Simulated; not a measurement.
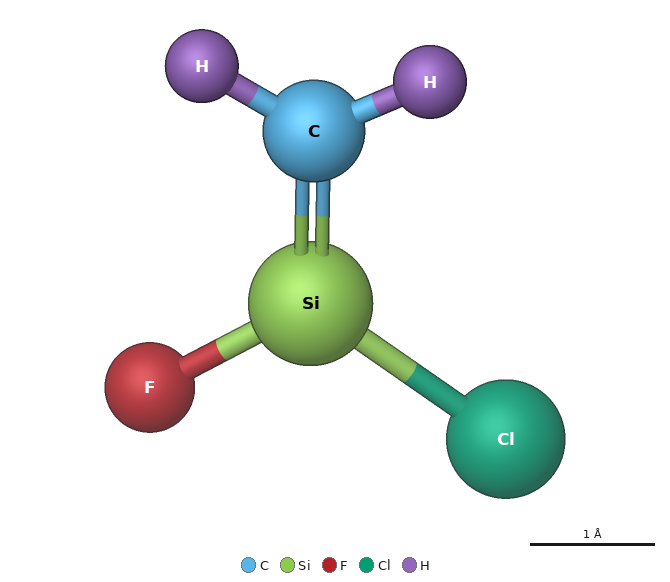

Ball-and-stick drawing of a structure. Double and triple bonds are drawn as two and three sticks.

Computed geometry: PBE0-D4/def2-TZVP optimisation. No frequency run is at hand to confirm it as a minimum.

### Count the atoms of each element.

CH₂ClFSi, 6 atoms: 1 carbon, 2 hydrogen, 1 chlorine, 1 fluorine and 1 silicon.

### Give the symmetry (Schoenflies symbol).

Cs.

The PBE0-D4/def2-TZVP relaxation behind this (6 atoms in its input) took 56 s (wall time) on 2 threads of Intel Xeon Platinum 8175M. The host was shared, so the time is rough. The program was a development build.
